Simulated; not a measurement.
# B2Pd: what a guessed cell relaxes into

Aim: relax a trial structure of B2Pd and see where it ends.

Method: DFT PBE, scalar-relativistic, plane waves, PAW.

### 1 Starting point

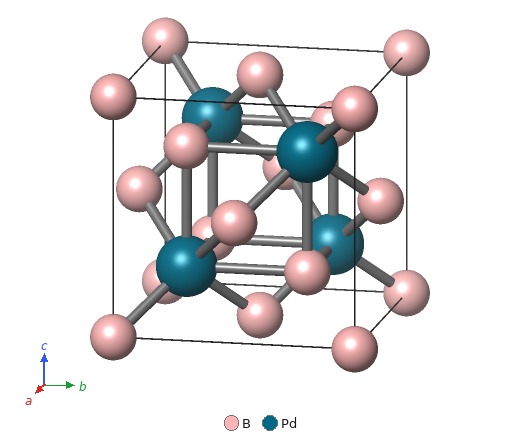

The starting structure, seen slightly off an axis (boron pink, palladium blue). Atoms on the faces are drawn again on the opposite ones. The cell drawn here is the conventional one.

As a file:

```cif
data_structure
_symmetry_space_group_name_H-M 'F-43m'
_symmetry_Int_Tables_number 216
_cell_length_a 4.6493
_cell_length_b 4.6493
_cell_length_c 4.6493
_cell_angle_alpha 90.000
_cell_angle_beta 90.000
_cell_angle_gamma 90.000
_cell_volume 100.50
loop_
_atom_site_label
_atom_site_type_symbol
_atom_site_symmetry_multiplicity
_atom_site_Wyckoff_symbol
_atom_site_fract_x
_atom_site_fract_y
_atom_site_fract_z
_atom_site_occupancy
B1 B 4 c 0.25000 0.25000 0.25000 1
B2 B 4 a 0.00000 0.00000 0.00000 1
Pd1 Pd 4 d 0.25000 0.25000 0.75000 1
```

The cell is invented: random cell by space group and Wyckoff sites (F-43m, No. 216). Lengths come from tabulated atomic sizes and are only a guess.

### 2 The guess as it stands, on a coarse mesh

input.yaml reads:

```yaml
crystal:
  lattice:
    - [0.0, 2.32463297, 2.32463297]
    - [2.32463297, 0.0, 2.32463297]
    - [2.32463297, 2.32463297, 0.0]
  atoms:
    - { symbol: B, position: [0.75, 0.75, 0.75] }
    - { symbol: B, position: [0.0, 0.0, 0.0] }
    - { symbol: Pd, position: [0.25, 0.25, 0.25] }
basis:
  ecutwfc: 420
kpoints:
  mp_grid: { grid: [6, 6, 6] }
hamiltonian:
  xc: pbe
scf:
  occupations: { method: gaussian, width: 0.1 }
  lower_state_search: "off"
output:
  forces: true
  stress: true
  eigenvalues: true
```

Launch:

```
$ dft run input.yaml --threads 1 --pin off --max-ram 2560MiB --backend cpu --events-out ev --progress --plain --runs-dir out
```

Log, shortened:

```text
Warning: RAYON_NUM_THREADS=1 ignored (pool sized by the plan → 1); use --threads N
[...]
Pseudopotentials: kind: paw
Pseudopotential: B, paw, valence charge 3, recommended cutoff 420 eV (normal), B.paw
Pseudopotential: Pd, paw, valence charge 18, recommended cutoff 420 eV (normal), Pd.paw
Functional definition: PBE
[...]
Crystal: 3 atoms, lattice volume = 25.124 Å³
Basis set: ecut = 420 eV, 531 PW (Γ), exchange–correlation on 48×48×48 points (8 copies of the dense FFT grid, shifted against one another)
Bands: 16, of which v1, the nominal top of the filled ones, is band 12 counted from 1 (11 counted from 0)
Symmetry: 24 space group operations
Space group: F-43m (ITA 216), of the structure as read, at distance tolerance 2.9e-5 Å
k-points: 16 of 216 (time reversal used)
[...]
SCF iter   1: F=—  HF=-7281.910027 eV  |F-HF|=—  |Δ(HF+E_count)|=         —  Δρ=6.66e-3  dr2=9.83e-3  ethr=1.77e-3  ⟨swp⟩=5.4  Hψ=1302  notcnv=0
[...]
SCF iter   7: F=-7281.908464 eV  HF=-7281.908464 eV  |F-HF|=6.08e-10  |Δ(HF+E_count)|=   2.56e-8  Δρ=2.92e-6  dr2=1.14e-9  ethr=4.17e-10  ⟨swp⟩=4.8  Hψ=876  notcnv=0
[...]
SCF converged after 7 iterations
Free energy (F): -7281.908464 eV
[...]
E sigma→0 (E₀):  -7281.901080 eV
Entropy (-TS):   -0.014769 eV (-4.923 meV/atom)
Fermi energy:    19.405040 eV
[...]
--- Forces (eV/Å), atoms counted from 1 ---
  atom   1  B      0.00000000    -0.00000000    -0.00000000
  atom   2  B     -0.00000000     0.00000000     0.00000000
  atom   3  Pd     0.00000000    -0.00000000    -0.00000000
[...]
--- Stress (GPa, compression-positive) ---
       55.004839      -0.000000       0.000000
       -0.000000      55.004839      -0.000000
        0.000000      -0.000000      55.004839
  P = ⅓ Tr σ = 55.0048 GPa (550.048 kbar)
--- Band table (eV; the first three rows and the last of 16) ---
  k-point 0: bands = ["-67.1376", "-32.9056", "-32.9056", "-32.9056", "4.5314", "12.0352", "12.0352", "12.0352", "14.2937", "14.2937", "19.5720", "19.5720", "19.5720", "24.3037", "26.0719", "26.0719"]
[...]
```

Run time: 6.7 s. Hardware: 1 thread of Intel Xeon at 2.70GHz, shared host; peak memory 0.29 GiB.

Read-out: pressure 55.0 GPa, largest force 0.00 eV/Å, gap on this mesh none (metal). A guess like this is first relaxed loosely on the coarse mesh.

### 3 A loose first relaxation

Changes to input.yaml since step 2:

```diff
@@ -22 +22,6 @@
   eigenvalues: true
+relax:
+  adjacent_minimum: "off"
+  f_tol: 0.04
+  max_steps: 70
+  cell: { stress_tol: 0.4 }
```

Launch:

```
$ dft run input.yaml --threads 1 --pin off --max-ram 2560MiB --backend cpu --events-out ev --progress --plain --runs-dir out
```

Log:

```text
Warning: RAYON_NUM_THREADS=1 ignored (pool sized by the plan → 1); use --threads N
Engine: dft, x86_64-unknown-linux-gnu
Pseudopotentials: kind: paw
Pseudopotential: B, paw, valence charge 3, recommended cutoff 420 eV (normal), B.paw
Pseudopotential: Pd, paw, valence charge 18, recommended cutoff 420 eV (normal), Pd.paw
Functional definition: PBE
  parameter kappa = 0.804
  parameter beta = 0.06672455060314922
  exchange = pbe_x(kappa = kappa, mu = beta*pi^2/3)
  correlation = pbe_c(beta = beta)
Crystal: 3 atoms, lattice volume = 25.124 Å³
Basis set: ecut = 420 eV, 531 PW (Γ), exchange–correlation on 48×48×48 points (8 copies of the dense FFT grid, shifted against one another)
Bands: 16, of which v1, the nominal top of the filled ones, is band 12 counted from 1 (11 counted from 0)
Symmetry: 24 space group operations
Space group: F-43m (ITA 216), of the structure as read, at distance tolerance 2.9e-5 Å
k-points: 16 of 216 (time reversal used)
Non-local potential: B, projectors of the file, l = 0: 2, l = 1: 2, l = 2: 1
Non-local potential: Pd, projectors of the file, l = 0: 2, l = 1: 2, l = 2: 2, l = 3: 1
PAW form: soft (Blöchl's): semilocal exchange-correlation on the pseudo side does not see the compensation charge
PAW one-centre angular grid: B, 110 points (default); XC on 64 Gauss nodes
PAW one-centre angular grid: Pd, 590 points (default); XC on 64 Gauss nodes
Initial density: superposition of atomic densities (neutral atoms: chi_scale 0, normalization atom), corrected by the library's trained network
Initial wavefunctions: pseudopotential atomic-orbital guess
Functional: x = pbe(κ = 0.804, μ = 0.2195149727645171), c = pbe(β = 0.06672455060314922)
SCF iter   1: F=—  HF=-7281.910027 eV  |F-HF|=—  |Δ(HF+E_count)|=         —  Δρ=6.66e-3  dr2=9.83e-3  ethr=1.77e-3  ⟨swp⟩=5.4  Hψ=1302  notcnv=0
preconditioner: auto → Kerker (q_TF=auto, 2.708 Å⁻¹)  [metal: Δε(μ)=0.040 eV  Ē_g=11.105 eV  σ=0.100 eV  W_gap=0.22  n_scr=14 (ndim 8)  ℏωp=29.6 eV  f_vac=0.000  D(μ)=2.96/eV (n_scr^D=50)]
SCF iter   2: F=—  HF=-7281.908641 eV  |F-HF|=—  |Δ(HF+E_count)|=   1.39e-3  Δρ=3.51e-3  dr2=2.04e-3  ethr=4.09e-5  ⟨swp⟩=1.1  Hψ=385  notcnv=0
SCF iter   3: F=—  HF=-7281.908485 eV  |F-HF|=—  |Δ(HF+E_count)|=   1.57e-4  Δρ=1.18e-3  dr2=3.39e-4  ethr=8.49e-6  ⟨swp⟩=2.1  Hψ=359  notcnv=0
SCF iter   4: F=—  HF=-7281.908462 eV  |F-HF|=—  |Δ(HF+E_count)|=   2.21e-5  Δρ=3.97e-4  dr2=4.43e-5  ethr=1.41e-6  ⟨swp⟩=2.6  Hψ=366  notcnv=0
SCF iter   5: F=—  HF=-7281.908463 eV  |F-HF|=—  |Δ(HF+E_count)|=   9.33e-7  Δρ=1.02e-4  dr2=2.86e-6  ethr=1.85e-7  ⟨swp⟩=2.0  Hψ=363  notcnv=0
SCF iter   6: F=—  HF=-7281.908464 eV  |F-HF|=—  |Δ(HF+E_count)|=   8.98e-7  Δρ=2.77e-5  dr2=1.67e-7  ethr=1.19e-8  ⟨swp⟩=2.1  Hψ=363  notcnv=0
SCF iter   7: F=-7281.908464 eV  HF=-7281.908464 eV  |F-HF|=6.08e-10  |Δ(HF+E_count)|=   2.56e-8  Δρ=2.92e-6  dr2=1.14e-9  ethr=4.17e-10  ⟨swp⟩=4.8  Hψ=876  notcnv=0
SCF 1 converged in 7 iterations: F = -7281.908464 eV  dr2 = 1.14e-9
relax step   1: F+E_penalty+E_count = -7281.90846425 eV  Δ(F+E_penalty+E_count) = +0.000e0 eV  max|allowed force component| = 2.467e-16 eV/Å  Δτ_max = 0.0000 Å  P = +55.005 GPa  Ω = 25.124 Å³  (7 SCF iters, dr2 threshold 1.00e-7 eV, accepted)
Crystal: 3 atoms, lattice volume = 28.362 Å³
Basis set: ecut = 420 eV, 537 PW (Γ), exchange–correlation on 48×48×48 points (8 copies of the dense FFT grid, shifted against one another)
Initial density: handed on by an earlier stage of this run
Initial wavefunctions: those handed on with the density
iter 1 solved again at ethr=2.52e-3 eV; its pass at ethr=3.10e-3 eV (dr2=6.04e-1 eV) is discarded
SCF iter   1: F=—  HF=-7282.707034 eV  |F-HF|=—  |Δ(HF+E_count)|=         —  Δρ=3.59e-2  dr2=6.06e-1  ethr=2.52e-3  ⟨swp⟩=1.0  Hψ=1549  notcnv=0
preconditioner: auto → none  [insulator: Δε(μ)=0.181 eV  Ē_g=10.218 eV  σ=0.100 eV  W_gap=0.68  n_scr=14 (ndim 8)  ℏωp=27.9 eV  f_vac=0.000  D(μ)=1.18/eV (n_scr^D=14)  ε∞_Penn≈8.5]
SCF iter   2: F=—  HF=-7282.565646 eV  |F-HF|=—  |Δ(HF+E_count)|=   1.41e-1  Δρ=1.16e-2  dr2=5.30e-2  ethr=2.52e-3  ⟨swp⟩=2.4  Hψ=398  notcnv=0
SCF iter   3: F=—  HF=-7282.548358 eV  |F-HF|=—  |Δ(HF+E_count)|=   1.73e-2  Δρ=2.02e-3  dr2=1.64e-3  ethr=2.21e-4  ⟨swp⟩=2.1  Hψ=421  notcnv=0  defer=1
SCF iter   4: F=—  HF=-7282.548083 eV  |F-HF|=—  |Δ(HF+E_count)|=   2.75e-4  Δρ=4.32e-4  dr2=2.76e-5  ethr=6.85e-6  ⟨swp⟩=2.0  Hψ=350  notcnv=0  defer=1
SCF iter   5: F=—  HF=-7282.548089 eV  |F-HF|=—  |Δ(HF+E_count)|=   6.59e-6  Δρ=6.41e-5  dr2=1.64e-6  ethr=1.15e-7  ⟨swp⟩=2.1  Hψ=381  notcnv=0  defer=1
SCF iter   6: F=-7282.548089 eV  HF=-7282.548089 eV  |F-HF|=3.94e-8  |Δ(HF+E_count)|=   2.96e-7  Δρ=1.40e-5  dr2=6.24e-8  ethr=1.25e-9  ⟨swp⟩=5.5  Hψ=1161  notcnv=0
SCF 2 converged in 6 iterations: F = -7282.548089 eV  dr2 = 6.24e-8
relax step   2: F+E_penalty+E_count = -7282.54808909 eV  Δ(F+E_penalty+E_count) = -6.396e-1 eV  max|allowed force component| = 2.698e-16 eV/Å  Δτ_max = 0.0000 Å  P = +12.750 GPa  Ω = 28.362 Å³  energy of the carried Pulay correction = -4.411e-3 eV  (6 SCF iters, dr2 threshold 3.00e-7 eV, accepted)
Crystal: 3 atoms, lattice volume = 29.508 Å³
Basis set: ecut = 420 eV, 561 PW (Γ), exchange–correlation on 48×48×48 points (8 copies of the dense FFT grid, shifted against one another)
iter 1 solved again at ethr=2.52e-4 eV; its pass at ethr=3.10e-3 eV (dr2=6.06e-2 eV) is discarded
SCF iter   1: F=—  HF=-7282.615610 eV  |F-HF|=—  |Δ(HF+E_count)|=         —  Δρ=1.11e-2  dr2=6.07e-2  ethr=2.52e-4  ⟨swp⟩=1.0  Hψ=1505  notcnv=0
preconditioner: auto → none  [insulator: Δε(μ)=0.129 eV  Ē_g=9.669 eV  σ=0.100 eV  W_gap=0.59  n_scr=14 (ndim 8)  ℏωp=27.3 eV  f_vac=0.000  D(μ)=1.45/eV (n_scr^D=14)  ε∞_Penn≈9.0]
SCF iter   2: F=—  HF=-7282.602404 eV  |F-HF|=—  |Δ(HF+E_count)|=   1.32e-2  Δρ=3.58e-3  dr2=5.62e-3  ethr=2.52e-4  ⟨swp⟩=1.6  Hψ=300  notcnv=0
SCF iter   3: F=—  HF=-7282.600682 eV  |F-HF|=—  |Δ(HF+E_count)|=   1.72e-3  Δρ=6.73e-4  dr2=1.99e-4  ethr=2.34e-5  ⟨swp⟩=2.5  Hψ=377  notcnv=0
SCF iter   4: F=—  HF=-7282.600653 eV  |F-HF|=—  |Δ(HF+E_count)|=   2.88e-5  Δρ=1.27e-4  dr2=2.18e-6  ethr=8.29e-7  ⟨swp⟩=2.4  Hψ=362  notcnv=0
iter 5 did not close the SCF: its close was put off for the readings that it lacked (scf_convergence_deferred on its scf_iter line)
SCF iter   5: F=-7282.600654 eV  HF=-7282.600654 eV  |F-HF|=1.75e-8  |Δ(HF+E_count)|=   4.50e-7  Δρ=1.16e-5  dr2=3.38e-8  ethr=9.09e-9  ⟨swp⟩=2.4  Hψ=429  notcnv=0
SCF iter   6: F=-7282.600654 eV  HF=-7282.600654 eV  |F-HF|=6.22e-10  |Δ(HF+E_count)|=   1.52e-9  Δρ=2.73e-6  dr2=5.51e-10  ethr=1.41e-10  ⟨swp⟩=1.8  Hψ=745  notcnv=0
SCF 3 converged in 6 iterations: F = -7282.600654 eV  dr2 = 5.51e-10
relax step   3: F+E_penalty+E_count = -7282.60065393 eV  Δ(F+E_penalty+E_count) = -5.256e-2 eV  max|allowed force component| = 2.390e-16 eV/Å  Δτ_max = 0.0000 Å  P = +2.680 GPa  Ω = 29.508 Å³  energy of the carried Pulay correction = -5.848e-3 eV  (6 SCF iters, dr2 threshold 3.00e-7 eV, accepted)
Crystal: 3 atoms, lattice volume = 29.860 Å³
iter 1 solved again at ethr=2.01e-5 eV; its pass at ethr=3.10e-3 eV (dr2=4.82e-3 eV) is discarded
SCF iter   1: F=—  HF=-7282.604382 eV  |F-HF|=—  |Δ(HF+E_count)|=         —  Δρ=3.26e-3  dr2=5.32e-3  ethr=2.01e-5  ⟨swp⟩=1.0  Hψ=1291  notcnv=0
preconditioner: auto → none  [insulator: Δε(μ)=0.113 eV  Ē_g=9.506 eV  σ=0.100 eV  W_gap=0.54  n_scr=14 (ndim 8)  ℏωp=27.2 eV  f_vac=0.000  D(μ)=1.58/eV (n_scr^D=14)  ε∞_Penn≈9.2]
SCF iter   2: F=—  HF=-7282.603255 eV  |F-HF|=—  |Δ(HF+E_count)|=   1.13e-3  Δρ=1.05e-3  dr2=5.05e-4  ethr=2.01e-5  ⟨swp⟩=1.8  Hψ=302  notcnv=0
SCF iter   3: F=—  HF=-7282.603103 eV  |F-HF|=—  |Δ(HF+E_count)|=   1.52e-4  Δρ=2.08e-4  dr2=1.96e-5  ethr=2.10e-6  ⟨swp⟩=2.4  Hψ=371  notcnv=0
SCF iter   4: F=—  HF=-7282.603101 eV  |F-HF|=—  |Δ(HF+E_count)|=   2.18e-6  Δρ=3.71e-5  dr2=2.00e-7  ethr=8.16e-8  ⟨swp⟩=2.3  Hψ=352  notcnv=0
iter 5 did not close the SCF: its close was put off for the readings that it lacked (scf_convergence_deferred on its scf_iter line)
SCF iter   5: F=-7282.603101 eV  HF=-7282.603101 eV  |F-HF|=2.38e-10  |Δ(HF+E_count)|=   4.08e-8  Δρ=2.93e-6  dr2=1.48e-9  ethr=8.35e-10  ⟨swp⟩=2.6  Hψ=443  notcnv=0
SCF iter   6: F=-7282.603101 eV  HF=-7282.603101 eV  |F-HF|=5.37e-11  |Δ(HF+E_count)|=  2.53e-10  Δρ=8.12e-7  dr2=5.13e-11  ethr=6.18e-12  ⟨swp⟩=1.0  Hψ=708  notcnv=0
SCF 4 converged in 6 iterations: F = -7282.603101 eV  dr2 = 5.13e-11
relax step   4: F+E_penalty+E_count = -7282.60310107 eV  Δ(F+E_penalty+E_count) = -2.447e-3 eV  max|allowed force component| = 2.375e-16 eV/Å  Δτ_max = 0.0000 Å  P = -0.029 GPa  Ω = 29.860 Å³  energy of the carried Pulay correction = -6.276e-3 eV  (6 SCF iters, dr2 threshold 3.00e-7 eV, accepted)
Initial wavefunctions: pseudopotential atomic-orbital guess (no wavefunctions were taken with the density)
iter 1 solved again at ethr=1.06e-7 eV; its pass at ethr=3.10e-3 eV (dr2=2.53e-5 eV) is discarded
SCF iter   1: F=—  HF=-7282.613886 eV  |F-HF|=—  |Δ(HF+E_count)|=         —  Δρ=6.34e-4  dr2=9.35e-6  ethr=1.06e-7  ⟨swp⟩=2.8  Hψ=1861  notcnv=0
preconditioner: auto → none  [insulator: Δε(μ)=0.105 eV  Ē_g=9.480 eV  σ=0.100 eV  W_gap=0.52  n_scr=14 (ndim 8)  ℏωp=27.2 eV  f_vac=0.000  D(μ)=1.67/eV (n_scr^D=14)  ε∞_Penn≈9.2]
SCF iter   2: F=—  HF=-7282.614034 eV  |F-HF|=—  |Δ(HF+E_count)|=   1.47e-4  Δρ=3.20e-4  dr2=2.25e-6  ethr=3.90e-8  ⟨swp⟩=2.6  Hψ=356  notcnv=0
SCF iter   3: F=—  HF=-7282.614078 eV  |F-HF|=—  |Δ(HF+E_count)|=   4.46e-5  Δρ=2.11e-5  dr2=7.37e-8  ethr=9.40e-9  ⟨swp⟩=2.0  Hψ=378  notcnv=0
SCF iter   4: F=—  HF=-7282.614078 eV  |F-HF|=—  |Δ(HF+E_count)|=   6.77e-8  Δρ=4.75e-6  dr2=3.65e-9  ethr=3.07e-10  ⟨swp⟩=2.3  Hψ=381  notcnv=0
iter 5 did not close the SCF: its close was put off for the readings that it lacked (scf_convergence_deferred on its scf_iter line)
SCF iter   5: F=-7282.614078 eV  HF=-7282.614078 eV  |F-HF|=2.73e-12  |Δ(HF+E_count)|=  5.36e-10  Δρ=1.01e-6  dr2=1.44e-10  ethr=1.52e-11  ⟨swp⟩=2.8  Hψ=457  notcnv=0
SCF iter   6: F=-7282.614078 eV  HF=-7282.614078 eV  |F-HF|=1.82e-12  |Δ(HF+E_count)|=  4.73e-11  Δρ=1.60e-7  dr2=3.81e-12  ethr=1.00e-12  ⟨swp⟩=1.8  Hψ=768  notcnv=0
SCF 5 converged in 6 iterations: F = -7282.614078 eV  dr2 = 3.81e-12
relax step   5: F+E_penalty+E_count = -7282.61407834 eV  Δ(F+E_penalty+E_count) = -1.098e-2 eV  max|allowed force component| = 2.251e-16 eV/Å  Δτ_max = 0.0000 Å  P = +0.391 GPa  Ω = 29.860 Å³  stress off target by 3.91e-1 GPa  SCF on the basis re-selected at this cell (its energy is not comparable with the rows above)  (6 SCF iters)
basis re-selected at this cell: Δ(F+E_penalty+E_count) = -1.098e-2 eV, ΔP = +0.420 GPa vs the last step (what re-selecting the basis moved, of the pressure what is left beyond the Pulay correction that the steps carried, after the strain that the cell walked since its last selection, with what the two solves' SCF thresholds leave and, on support functions, any second-order correction that the steps lacked; it is no measure of the basis error at this ecutwfc). This SCF's stress stands 3.91e-1 GPa from its target on what of the cell is left free (relax.cell.stress_tol is 4.00e-1 GPa) and its largest allowed force component is 2.25e-16 eV/Å (relax.f_tol is 4.00e-2 eV/Å): within both
SCF converged after 6 iterations
Free energy (F): -7282.614078 eV
Harris-Foulkes:  -7282.614078 eV  (|F-HF|=1.82e-12)
Internal energy: -7282.605728 eV  (E = F + TS)
E sigma→0 (E₀):  -7282.609903 eV
Entropy (-TS):   -0.008350 eV (-2.783 meV/atom)
Fermi energy:    15.630962 eV
--- Per-component energies (eV) ---
  E_band       = -191.789657
  E_kinetic    = 605.010715
  E_local      = -2335.992774  (includes V_loc(G=0)·N_el)
  E_nonlocal   = 238.295567
  E_hartree    = 960.783800
  E_xc         = -231.903040
  E_vxc        = -286.787627  (∫ρ·V_xc dr)
  E_paw        = -3906.600673  (= ΣΔE_a)
  E_vpaw       = -333.883386  (= ΣTr[D̂ρ^β])
  E_aug_tail   = 0.000194  (compensation charges beyond the density's cutoff)
  E_ewald      = -2612.199517
  E_smearing   = -0.008350  (= −TS)
  E_closure    = 0.000000  (closes the sum)
  Σ components = -7282.614078   (vs F -7282.614078, Δ=0.00e0)
--- Forces (eV/Å), atoms counted from 1 ---
  atom   1  B      0.00000000    -0.00000000     0.00000000
  atom   2  B     -0.00000000     0.00000000     0.00000000
  atom   3  Pd     0.00000000    -0.00000000     0.00000000
  max |Σ_I F_I| component: 9.25e-17 eV/Å
--- Stress (GPa, compression-positive) ---
        0.390857       0.000000       0.000000
        0.000000       0.390857      -0.000000
        0.000000      -0.000000       0.390857
  P = ⅓ Tr σ = 0.3909 GPa (3.909 kbar)
--- Band table (eV; the first three rows and the last of 16) ---
  k-point 0: bands = ["-70.2488", "-35.9881", "-35.9881", "-35.9881", "2.3617", "9.5727", "9.5727", "9.5727", "11.3881", "11.3881", "16.0540", "16.0540", "16.0540", "19.1724", "21.2276", "21.2276"]
  k-point 1: bands = ["-70.2484", "-35.9961", "-35.9894", "-35.9894", "2.8184", "9.1563", "9.6151", "9.6151", "11.1379", "11.1379", "15.0308", "16.7087", "16.7087", "19.6722", "20.8123", "20.9708"]
  k-point 2: bands = ["-70.2475", "-36.0121", "-35.9919", "-35.9919", "4.0620", "8.0600", "9.3667", "9.3667", "11.3201", "11.3201", "13.4102", "17.4679", "17.4679", "18.5630", "20.4795", "20.4795"]
  k-point 15: bands = ["-70.2464", "-36.0141", "-36.0054", "-36.0012", "6.2748", "6.5338", "9.6593", "10.3913", "11.1086", "11.7850", "12.9576", "13.2245", "14.3095", "20.0649", "21.5390", "23.4677"]
--- Relaxed structure (4 steps of the walk, 4 accepted, 1 SCFs on fresh bases) ---
  F+E_penalty+E_count = -7282.61407834 eV   max|allowed force component| = 2.251e-16 eV/Å   (the final SCF, on the basis selected at the relaxed cell)
  cell:  # Å, volume = 29.8596 Å³
    - [-9.679321376981003e-34, 2.462357903326416, 2.462357903326416]
    - [2.462357903326416, -1.0954102098718632e-33, 2.462357903326416]
    - [2.462357903326416, 2.462357903326416, -2.674975600173591e-33]
  atoms:
    - { symbol: B, position: [0.7500000000000001, 0.7500000000000001, 0.7500000000000001] }
    - { symbol: B, position: [8.72932668246338e-34, -9.00548926658481e-34, -5.377978656406422e-34] }
    - { symbol: Pd, position: [0.25, 0.25, 0.25] }
```

It took 8.3 s on 1 thread of Intel Xeon at 2.70GHz, shared host; peak memory 0.31 GiB.

Step by step:

```
step  E - E(step 1) (eV/cell)  largest force component (eV/Å)  pressure (GPa)  volume (Å³)
   1                   0.0000                          0.0000           55.00        25.12
   2                  -0.6396                          0.0000           12.75        28.36
   3                  -0.6922                          0.0000            2.68        29.51
   4                  -0.6946                          0.0000           -0.03        29.86
   5                  -0.7056                          0.0000            0.39        29.86
```

Step 1 is the start. Step 5 repeats the geometry before it on a plane-wave basis chosen anew for that cell, so its energy need not be comparable with the rows above.

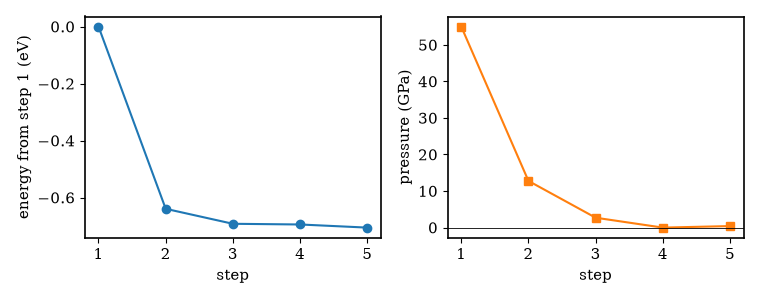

Energy and pressure along the relaxation.

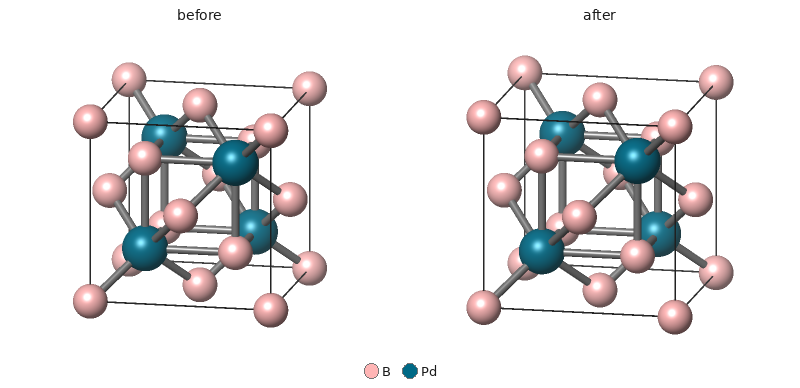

Before and after, at one scale.

Lengths and angles in the start's conventional setting:

|  | before | after | change |
| --- | --- | --- | --- |
| a (Å) | 4.649 | 4.925 | +5.9 % |
| b (Å) | 4.649 | 4.925 | +5.9 % |
| c (Å) | 4.649 | 4.925 | +5.9 % |
| volume (Å³/atom) | 8.37 | 9.95 | +18.8 % |
| shortest distance (Å) | 2.013 | 2.132 | +5.9 % |
| space group (0.01 Å) | F-43m | F-43m | same |

Forces and stress were held to the start's 24 operations: a distortion of lower symmetry was not tested.

(Continued in part 2 of 2.)
